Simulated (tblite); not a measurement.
# CH₆SSi: polarizability calculation

System: CH₆SSi, SMILES CS[SiH3].
Method: GFN2-xTB, R-SCC (tblite 0.8.0).

The geometry comes from this level: GFN2-xTB.

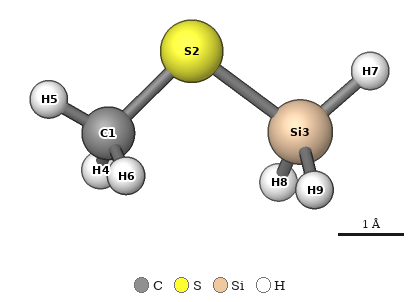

The structure (ball-and-stick view, seen at a tilt; atoms are numbered from 1 in the order of the input).

### The input (script.py)
```python
# GFN2-xTB finite-field polarizability
import json
import numpy as np
from tblite.interface import Calculator
from tblite.library import ffi

symbols = ["C", "S", "Si", "H", "H", "H", "H", "H", "H"]
numbers = np.array([6, 16, 14, 1, 1, 1, 1, 1, 1])
positions = np.array([
    [-0.707900, 1.021360, -0.880730],
    [1.003870, 0.423160, -0.703550],
    [0.740290, -1.011840, 0.863020],
    [-1.357080, 0.195520, -1.153980],
    [-0.701120, 1.764770, -1.670390],
    [-1.036120, 1.471790, 0.050860],
    [2.070820, -1.551960, 1.060070],
    [-0.228810, -2.002180, 0.403630],
    [0.216050, -0.310620, 2.031070],
]) / 0.52917721

def dipole(field):
    xtb = Calculator("GFN2-xTB", numbers, positions, charge=0, uhf=0)
    xtb.set("verbosity", 0)
    xtb.set("accuracy", 0.01)
    xtb.add("electric-field", ffi.new("double[3]", list(field)))
    return xtb.singlepoint()

F = 0.03  # field step, atomic units
wfn = dipole([0.0, 0.0, 0.0])
alpha = np.array([(dipole(F * v).get('dipole') - dipole(-F * v).get('dipole')) / (2 * F) for v in np.eye(3)])
print(f"E = {wfn.get('energy'):.8f} Eh")
print("polarizability tensor (bohr^3)")
for row in alpha:
    print("".join(f"{v:12.4f}" for v in row))
w = np.linalg.eigvalsh((alpha + alpha.T) / 2)
print("principal values", np.round(w, 3), " isotropic %.3f" % w.mean())
out = {k: np.asarray(wfn.get(k)).tolist() for k in ("energy", "gradient", "charges", "dipole", "orbital-energies", "orbital-occupations")}
out.update(symbols=symbols, positions=(positions * 0.529177210903).tolist(), alpha=alpha.tolist())
json.dump(out, open("results.json", "w"))
```

Machine: 1 thread of Intel Xeon @ 2.50GHz (Skylake/Cascade Lake), 189 GiB of memory available, shared host.

Launch command:
```bash
python script.py
```

### Log
```
E = -10.19387555 Eh
polarizability tensor (bohr^3)
     58.8380     -3.0474      0.4412
     -3.0559     64.2926    -15.4869
      0.4864    -15.5298     64.7254
principal values [48.657 58.893 80.305]  isotropic 62.619
```

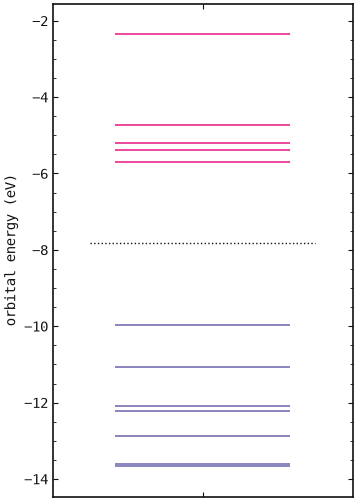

Orbital energies near the frontier; the dotted line parts filled from empty levels, and levels within 0.02 eV of each other stand side by side. Highest filled −9.96 eV, lowest empty −5.71 eV, 4.25 eV apart.

### Summary

| quantity | value |
| --- | --- |
| outcome | converged |
| total energy | −10.193876 hartree |
| basis functions | 28 |
| largest force | 0.015 eV/Å |
| HOMO | −9.96 eV |
| LUMO | −5.71 eV |
| dipole moment | 2.69 D |
| peak memory | 0.067 GiB |

### Remarks

Settings chosen away from the usual ones: displacement. These settings are looser than, or depart from, a standard set-up, so the numbers are not reference values for this system.

Run time: the tblite run behind this (9 atoms in its input) took 0.43 s of wall time on one thread of Intel Xeon at 2.5 GHz (Skylake/Cascade Lake). The machine was shared with other jobs.
